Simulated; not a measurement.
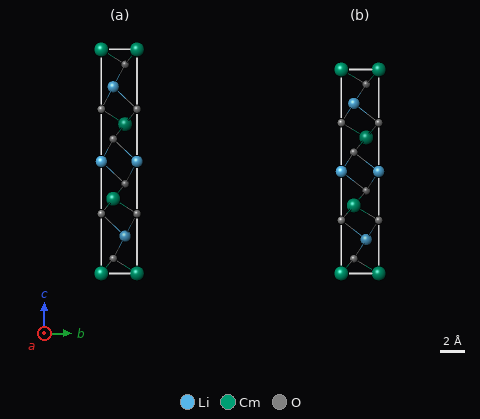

The structure of solid LiCmO2 (built on the NaFeO2 type) (coarse preliminary run) before (left) and after (right) a relaxation, at one scale.

A ball-and-stick model of the conventional cell (3 times the calculation's cell), seen along the a axis. Lengths and directions refer to the drawn axes.

These are results of an electronic-structure code, DFT PBE, scalar-relativistic, plane waves, PAW, not measurements.

Input
```yaml
crystal:
  lattice:
    - [1.721853165, 0.9941123883, 6.2509840441]
    - [-1.721853165, 0.9941123883, 6.2509840441]
    - [0.0, -1.9882247766, 6.2509840441]
  atoms:
    - { symbol: Li, position: [0.5, 0.5, 0.5] }
    - { symbol: Cm, position: [0.0, 0.0, 0.0], spin: 6.91 }
    - { symbol: O, position: [0.2667, 0.2667, 0.2667] }
    - { symbol: O, position: [0.7333, 0.7333, 0.7333] }
basis:
  ecutwfc: 420
  ecutrho_ratio: 4
kpoints:
  mp_grid: { grid: [6, 6, 6] }
hamiltonian:
  xc: pbe
scf:
  occupations: { method: gaussian, width: 0.05 }
  lower_state_search: "off"
output:
  forces: true
  stress: true
  eigenvalues: true
  populations: true
magnetization:
  spin_polarized: true
relax:
  f_tol: 0.04
  max_steps: 40
  cell: { stress_tol: 0.4, fix: [volume] }
checkpoint:
  read: start.run
  write: ck
  compress: false
  write_wavefunctions: false
  write_every: 100000
```

**Describe what moved and what it gained.**

The energy falls by 0.363 eV per cell of the calculation in 4 accepted moves (6 points after the start). The largest force component goes from 0.85 to 0.007 eV/Å. The pressure goes from −0.02 to −7.99 GPa. At 2 points the geometry stayed and the basis and grid were re-selected for the new cell (energy shift of 11.0 meV per cell of the calculation at most each time). The largest moves relative to the cell, 0.097 Å, are those of O3 and O4. O3 goes along −c. Cm and Li stay in place. The drawn cell changes at constant volume: a = b 3.444 → 3.609 Å (+4.8 %), c 18.753 → 17.075 Å (−8.9 %). Near-neighbour distances that change, for instance: Li1–O3 2.734 → 2.634 Å, Cm2–O3 2.348 → 2.422 Å. Bond angles that change, for instance: Cm2–O4–Cm2 94.3° → 96.3°, O3–Cm2–O4 85.7° → 83.7°, O3–Cm2–O3 94.3° → 96.3°. The space group stays R-3m (No. 166). The run may lie on a higher electronic state than the lowest, so the end point isn't shown to be the ground-state structure. The run took about 60 core-seconds on a shared host.
